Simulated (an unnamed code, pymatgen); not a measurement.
# LaB₃Pd: calculated diffraction lines

```cif
data_sample
_cell_length_a 3.53841
_cell_length_b 3.53841
_cell_length_c 10.44296
_cell_angle_alpha 90.0000
_cell_angle_beta 90.0000
_cell_angle_gamma 90.0000
_space_group_name_H-M_alt 'I-4m2'
_space_group_IT_number 119
loop_
_space_group_symop_operation_xyz
  'x,y,z'
  'y,-x,-z'
  '-x,-y,z'
  '-y,x,-z'
  '-x,y,z'
  '-y,-x,-z'
  'x,-y,z'
  'y,x,-z'
  'x+1/2,y+1/2,z+1/2'
  'y+1/2,-x+1/2,-z+1/2'
  '-x+1/2,-y+1/2,z+1/2'
  '-y+1/2,x+1/2,-z+1/2'
  '-x+1/2,y+1/2,z+1/2'
  '-y+1/2,-x+1/2,-z+1/2'
  'x+1/2,-y+1/2,z+1/2'
  'y+1/2,x+1/2,-z+1/2'
loop_
_atom_site_label
_atom_site_type_symbol
_atom_site_fract_x
_atom_site_fract_y
_atom_site_fract_z
_atom_site_occupancy
  La1 La 0.000000 0.000000 0.000000 1
  Pd1 Pd 0.500000 0.000000 0.250000 1
  B1 B 0.000000 0.500000 0.250000 1
  B2 B 0.000000 0.000000 0.35109 1
```

The structure is made up (other elements in a known structure type) and was relaxed with DFT (PBEsol) in that symmetry; it need not be stable.

Give the powder pattern for neutrons of λ = 1.909 Å (absorption by B left out), 2θ from 0° to 90° (lines of intensity 0.5 or more; no thermal factor).

```tsv
2θ (°)	d (Å)	I	hkl
21.066	5.2215	11.6	002
33.096	3.3513	2.2	101
42.890	2.6107	9.4	004
44.852	2.5020	8.9	110
45.244	2.4815	100.0	103
50.052	2.2564	67.2	112
63.794	1.8064	23.7	114
64.103	1.7986	12.8	105
65.300	1.7692	75.4	200
66.516	1.7405	1.2	006
69.450	1.6756	5.7	202
75.190	1.5646	1.2	211
81.342	1.4646	14.6	204
82.995	1.4406	83.1	213
83.833	1.4288	95.0	116
87.951	1.3747	0.5	107
```

The strongest lines are 103 at 45.24°, 116 at 83.83° and 213 at 83.00°. Calculated with pymatgen: kinematic powder neutron diffraction, constant wavelength, bound coherent scattering lengths of natural elements, Lorentz factor 1/(sin² θ cos θ), nuclear scattering alone.

Intensity goes as |F|² × multiplicity × Lorentz factor, with F = Σ b exp(−B s²) × Σ exp 2πi(hx + ky + lz) over the elements, s = sin θ/λ (b in fm):

| hkl | s (Å⁻¹) | La: b·T × phase sum | Pd: b·T × phase sum | B: b·T × phase sum | abs F | m | L | I |
| --- | --- | --- | --- | --- | --- | --- | --- | --- |
| 103 | 0.201 | 8.24 × (2.00) | 5.91 × (0.00+2.00i) | 5.30 × (3.78-2.00i) | 36.5 | 8 | 7.3 | 100.0 |
| 114 | 0.277 | 8.24 × (2.00) | 5.91 × (-2.00) | 5.30 × (-5.30) | 23.4 | 8 | 4.2 | 23.7 |
| 213 | 0.347 | 8.24 × (2.00) | 5.91 × (0.00-2.00i) | 5.30 × (3.78+2.00i) | 36.5 | 16 | 3.0 | 83.1 |

For 103, |F| is 61 % of what all atoms in phase would give; for 114 it is 39 %.

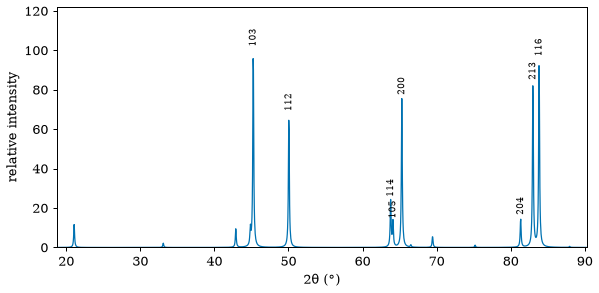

The lines, drawn with a common width; the strongest carry their indices.

What the underlying runs cost (LaB3Pd), all on 4 threads of Intel Xeon Platinum 8375C at 2.90GHz (Ice Lake), shared host:

| program | run | level | atoms | k-mesh | cutoff | wall time |
| --- | --- | --- | --- | --- | --- | --- |
| pymatgen | neutron powder pattern | – | – | – | – | 1.3 s |
| unnamed code | cell relaxation | PBEsol | 5 | 10×10×10 | 420 eV | 59 s |

[Logs are printed without paths, hosts, clocks, repeated set-up lines and the standing remarks that a program may print on its own settings, such as how far it seeks lower states.]

[A formula made up here can match a known compound.]
